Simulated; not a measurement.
# IrRu2: further runs on a relaxed guess, part 3 of 4

Aim: for this structure of IrRu2, see whether it has a gap, which orbitals make up the states near it and how charge is shared, tighten the relaxation, compute its phonons and see how the gap depends on the functional.

DFT PBE, scalar-relativistic, plane waves, PAW. The steps go on from the part before.

## Step 6: Linear response at Γ

The input, input.yaml:

```yaml
crystal:
  lattice:
    - [2.7333039556, 0.0, 0.0]
    - [-1.3666519778, 2.3671106618, 0.0]
    - [0.0, 0.0, 13.0132561402]
  atoms:
    - { symbol: Ru, position: [0.3333333333, 0.6666666667, 0.9191858519] }
    - { symbol: Ru, position: [0.3333333333, 0.6666666667, 0.5808141481] }
    - { symbol: Ru, position: [0.6666666667, 0.3333333333, 0.0808141481] }
    - { symbol: Ru, position: [0.6666666667, 0.3333333333, 0.4191858519] }
    - { symbol: Ir, position: [0.3333333333, 0.6666666667, 0.25] }
    - { symbol: Ir, position: [0.6666666667, 0.3333333333, 0.75] }
basis:
  ecutwfc: 420
kpoints:
  mp_grid: { grid: [18, 18, 4] }
hamiltonian:
  xc: pbe
scf:
  occupations: { method: fermi_dirac, width: 0.15 }
output:
  eigenvalues: true
phonons:
  method: dfpt
  eigenvectors: true
```

Command:

```console
dft run input.yaml --threads 1 --pin off --max-ram 2560MiB --backend cpu --events-out ev --progress --plain --runs-dir out
```

What it wrote:

```text
Warning: RAYON_NUM_THREADS=1 ignored (pool sized by the plan → 1); use --threads N
band count auto-derived: 61 (N_el = 98.0; filled up to band 49; 59 by the electrons, moments and atoms)
Engine: dft, x86_64-unknown-linux-gnu
Pseudopotentials: kind: paw
Pseudopotential: Ru, paw, valence charge 16, recommended cutoff 420 eV (normal), Ru.paw
Pseudopotential: Ir, paw, valence charge 17, recommended cutoff 420 eV (normal), Ir.paw
Functional definition: PBE
  parameter kappa = 0.804
  parameter beta = 0.06672455060314922
  exchange = pbe_x(kappa = kappa, mu = beta*pi^2/3)
  correlation = pbe_c(beta = beta)
Crystal: 6 atoms, lattice volume = 84.196 Å³
Basis set: ecut = 420 eV, 1657 PW (Γ), exchange–correlation on 40×40×180 points (8 copies of the dense FFT grid, shifted against one another)
Bands: 61, of which v1, the nominal top of the filled ones, is band 49 counted from 1 (48 counted from 0)
Symmetry: 24 space group operations
k-points: 353 of 1296 (irreducible under 2 space group operations, time reversal used)
Non-local potential: Ru, projectors of the file, l = 0: 3, l = 1: 2, l = 2: 2, l = 3: 1
Non-local potential: Ir, projectors of the file, l = 0: 3, l = 1: 2, l = 2: 2, l = 3: 1
PAW form: soft (Blöchl's): semilocal exchange-correlation on the pseudo side does not see the compensation charge
PAW one-centre angular grid: Ru, 590 points (default); XC on 64 Gauss nodes
PAW one-centre angular grid: Ir, 590 points (default); XC on 64 Gauss nodes
Initial density: superposition of atomic densities (neutral atoms: chi_scale 0, normalization atom), corrected by the library's trained network
Initial wavefunctions: pseudopotential atomic-orbital guess
Functional: x = pbe(κ = 0.804, μ = 0.2195149727645171), c = pbe(β = 0.06672455060314922)
SCF iter   1: F=—  HF=-47385.783833 eV  |F-HF|=—  |Δ(HF+E_count)|=         —  Δρ=8.31e-3  dr2=1.01e-1  ethr=1.77e-3  ⟨swp⟩=5.2  Hψ=68575  notcnv=0  defer=41
preconditioner: auto → Kerker (q_TF=auto, 2.798 Å⁻¹)  [metal: Δε(μ)=0.008 eV  Ē_g=6.443 eV  σ=0.150 eV  W_gap=0.01  n_scr=28 (ndim 8)  ℏωp=28.6 eV  f_vac=0.000  D(μ)=5.29/eV (n_scr^D=66)]
SCF iter   2: F=—  HF=-47385.791184 eV  |F-HF|=—  |Δ(HF+E_count)|=   7.35e-3  Δρ=4.89e-3  dr2=4.01e-2  ethr=1.03e-4  ⟨swp⟩=1.0  Hψ=25063  notcnv=0  defer=42
SCF iter   3: F=—  HF=-47385.792628 eV  |F-HF|=—  |Δ(HF+E_count)|=   1.44e-3  Δρ=5.94e-4  dr2=8.56e-4  ethr=4.10e-5  ⟨swp⟩=1.0  Hψ=21466  notcnv=0  defer=42
SCF iter   4: F=—  HF=-47385.792539 eV  |F-HF|=—  |Δ(HF+E_count)|=   8.91e-5  Δρ=1.91e-4  dr2=1.14e-4  ethr=8.74e-7  ⟨swp⟩=2.3  Hψ=37041  notcnv=0  defer=42
SCF iter   5: F=—  HF=-47385.792534 eV  |F-HF|=—  |Δ(HF+E_count)|=   5.53e-6  Δρ=7.34e-5  dr2=2.96e-6  ethr=1.16e-7  ⟨swp⟩=1.3  Hψ=21683  notcnv=0  defer=42
SCF iter   6: F=—  HF=-47385.792531 eV  |F-HF|=—  |Δ(HF+E_count)|=   2.48e-6  Δρ=1.74e-5  dr2=3.88e-7  ethr=3.02e-9  ⟨swp⟩=2.1  Hψ=33369  notcnv=0  defer=42
SCF iter   7: F=—  HF=-47385.792531 eV  |F-HF|=—  |Δ(HF+E_count)|=   7.00e-9  Δρ=3.66e-6  dr2=7.43e-9  ethr=3.96e-10  ⟨swp⟩=1.0  Hψ=21485  notcnv=0  defer=42
SCF iter   8: F=—  HF=-47385.792531 eV  |F-HF|=—  |Δ(HF+E_count)|=  1.46e-10  Δρ=9.42e-7  dr2=5.37e-10  ethr=7.58e-12  ⟨swp⟩=2.2  Hψ=36747  notcnv=0  defer=42
SCF iter   9: F=—  HF=-47385.792531 eV  |F-HF|=—  |Δ(HF+E_count)|=  1.46e-11  Δρ=2.81e-7  dr2=3.78e-11  ethr=1.00e-12  ⟨swp⟩=1.1  Hψ=21532  notcnv=0  defer=42
SCF iter  10: F=-47385.792531 eV  HF=-47385.792531 eV  |F-HF|=0.00e0  |Δ(HF+E_count)|=  1.46e-11  Δρ=7.39e-8  dr2=2.08e-12  ethr=1.00e-12  ⟨swp⟩=5.8  Hψ=87479  notcnv=0
SCF 1 converged in 10 iterations: F = -47385.792531 eV  dr2 = 2.08e-12
DFPT response loops at Γ: preconditioner auto → Kerker (q_TF=auto, 2.798 Å⁻¹) (partly filled bands, converged f_vac=0.000); β = 1.00, the filter's whole step (`scf.mixing.beta` (0.50) is not read by the response loops under this deck's `scf.mixing.preconditioner`; to damp them name `kerker` or `kerker_dos`, under which they read `scf.mixing.beta`, and type it under 1.00, their step now; both keys bind the ground state too); Broyden in place of MSR1
the run's response loops start from zero, take more passes and end by a threshold: the memory limit or budget leaves too little room for the subspace of the ground state's own states beside the solves, or none could be made (phonons.method)
SCF converged after 10 iterations
Free energy (F): -47385.792531 eV
Harris-Foulkes:  -47385.792531 eV  (|F-HF|=0.00e0)
Internal energy: -47385.391757 eV  (E = F + TS)
E sigma→0 (E₀):  -47385.592144 eV
Entropy (-TS):   -0.400774 eV (-66.796 meV/atom)
Fermi energy:    23.831621 eV
--- Per-component energies (eV) ---
  E_band       = -427.682490
  E_kinetic    = 3298.989130
  E_local      = -7287.797374  (includes V_loc(G=0)·N_el)
  E_nonlocal   = 1517.192930
  E_hartree    = 2474.871737
  E_xc         = -1297.426078
  E_vxc        = -1556.182040  (∫ρ·V_xc dr)
  E_paw        = -32289.255672  (= ΣΔE_a)
  E_vpaw       = -1349.627982  (= ΣTr[D̂ρ^β])
  E_aug_tail   = -0.000598  (compensation charges beyond the density's cutoff)
  E_ewald      = -13801.965832
  E_smearing   = -0.400774  (= −TS)
  E_closure    = 0.000000  (closes the sum)
  Σ components = -47385.792531   (vs F -47385.792531, Δ=0.00e0)
--- Band table (eV; the first three rows and the last of 353) ---
  k-point 0: bands = ["-68.9365", "-68.9364", "-49.3796", "-49.3793", "-49.2671", "-49.2667", "-25.8315", "-25.8306", "-25.5227", "-25.5227", "-25.5227", "-25.5227", "-19.6702", "-19.6489", "-19.0712", "-19.0499", "-18.9681", "-18.9681", "-18.9676", "-18.9676", "-18.8706", "-18.8706", "-18.8702", "-18.8702", "14.3426", "14.7635", "16.7980", "16.9941", "17.3275", "17.8344", "20.1283", "20.2169", "20.2169", "20.3661", "20.3661", "20.7738", "20.7738", "20.8638", "20.9354", "21.1623", "21.1623", "21.2284", "21.2284", "21.5649", "21.5934", "21.5934", "21.9476", "22.0342", "22.0342", "23.1318", "23.1318", "23.3005", "23.3005", "24.3634", "24.3634", "24.4451", "24.6431", "24.6431", "24.6860", "24.6860", "32.8786"]
  k-point 1: bands = ["-68.9364", "-68.9364", "-49.3795", "-49.3793", "-49.2670", "-49.2668", "-25.8313", "-25.8307", "-25.5227", "-25.5227", "-25.5227", "-25.5227", "-19.6671", "-19.6521", "-19.0680", "-19.0529", "-18.9680", "-18.9680", "-18.9677", "-18.9677", "-18.8706", "-18.8706", "-18.8703", "-18.8703", "14.3937", "14.6880", "16.8389", "16.9712", "17.4158", "17.7800", "20.1620", "20.2357", "20.2357", "20.3405", "20.3405", "20.6579", "20.8072", "20.8072", "20.9796", "21.0408", "21.0408", "21.2506", "21.3356", "21.3356", "21.5563", "21.5563", "22.1497", "22.1497", "22.6003", "22.8029", "22.8029", "23.6225", "23.6225", "24.1662", "24.2436", "24.2436", "24.6732", "24.6732", "24.6915", "24.6915", "33.2470"]
  k-point 2: bands = ["-68.9364", "-68.9364", "-49.3794", "-49.3794", "-49.2669", "-49.2669", "-25.8310", "-25.8310", "-25.5227", "-25.5227", "-25.5227", "-25.5227", "-19.6597", "-19.6597", "-19.0604", "-19.0604", "-18.9678", "-18.9678", "-18.9678", "-18.9678", "-18.8704", "-18.8704", "-18.8704", "-18.8704", "14.5292", "14.5292", "16.9124", "16.9124", "17.6162", "17.6162", "20.2848", "20.2848", "20.2848", "20.2848", "20.3229", "20.3229", "20.9023", "20.9023", "20.9023", "20.9023", "21.0861", "21.0861", "21.4596", "21.4596", "21.4596", "21.4596", "22.4350", "22.4350", "22.4350", "22.4350", "23.4655", "23.4655", "23.9727", "23.9727", "23.9727", "23.9727", "24.6952", "24.6952", "24.6952", "24.6952", "34.2169"]
  k-point 352: bands = ["-68.8966", "-68.8966", "-49.2486", "-49.2485", "-49.2111", "-49.2111", "-25.9839", "-25.9838", "-25.7631", "-25.7631", "-25.7494", "-25.7492", "-19.5917", "-19.5907", "-19.5383", "-19.5338", "-19.3558", "-19.3540", "-19.1872", "-19.1866", "-19.1436", "-19.1416", "-19.0649", "-19.0615", "17.9200", "17.9493", "18.0385", "18.1511", "18.4225", "18.4994", "18.7141", "19.0013", "19.3674", "19.4935", "19.5518", "20.0054", "20.3150", "20.4127", "20.6653", "20.8132", "21.1251", "21.3151", "21.6149", "21.8470", "22.0684", "22.4909", "23.5051", "23.5981", "24.1203", "24.7069", "24.8390", "25.0409", "25.2547", "25.4020", "27.0195", "27.2196", "27.9047", "28.8556", "30.6394", "31.7821", "32.4504"]
--- Phonons (Γ-DFPT): 4 representative perturbations + reference, on 353 of 1296 k-points (Σ response iterations 38) ---
  k mesh reduced under 2 symmetry operations, with k and −k counted as one. Each operation leaves every solved perturbation unchanged. A smaller set is not used because it would not reduce the number of displacements times k-points to solve
  ASR residual: 1.606e-3 → 0.000e0 eV/Å²; symmetrization residual: 1.094e-4 eV/Å²
  ASR residual per site (eV/Å²): 1.61e-3 1.61e-3 1.61e-3 1.61e-3 9.90e-4 9.90e-4
  Γ frequencies (cm⁻¹): 0.00 0.00 0.00 73.16 73.16 90.08 90.08 128.07 133.97 133.97 161.45 179.20 179.20 180.44 180.44 191.22 244.72 246.99
  non-analytic LO–TO correction: not included (Born effective charges unavailable; polar crystals: no LO–TO splitting at Γ)
```

Run time: 49 min. Hardware: 1 thread of AMD EPYC (Zen 3), shared host; peak memory 2.2 GiB.

The optical modes at Γ, the three translations left out (i: imaginary):

```tsv
cm⁻¹	meV	modes
73	9.1	2
90	11.2	2
128	15.9	1
134	16.6	2
161	20.0	1
179	22.2	2
180	22.4	2
191	23.7	1
245	30.3	1
247	30.6	1
```

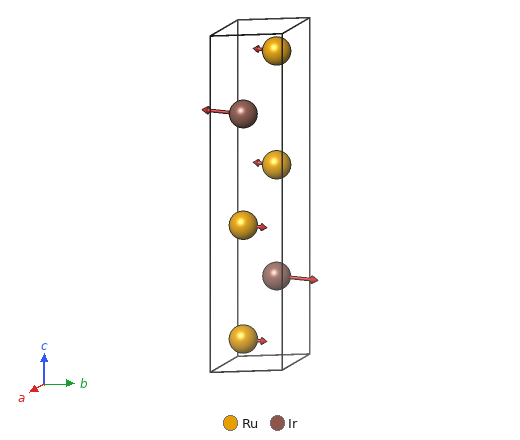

Displacements in the lowest optical mode (73 cm⁻¹), as red arrows in proportion to each atom's move. It is one member of a degenerate level, so its direction within the level is arbitrary.

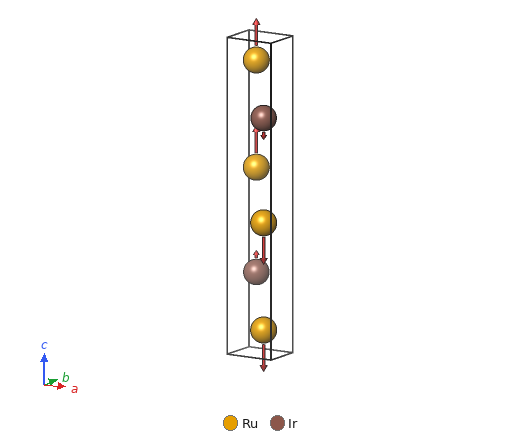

Displacements in the highest mode (247 cm⁻¹), as red arrows in proportion to each atom's move.

(Continued in part 4 of 4.)
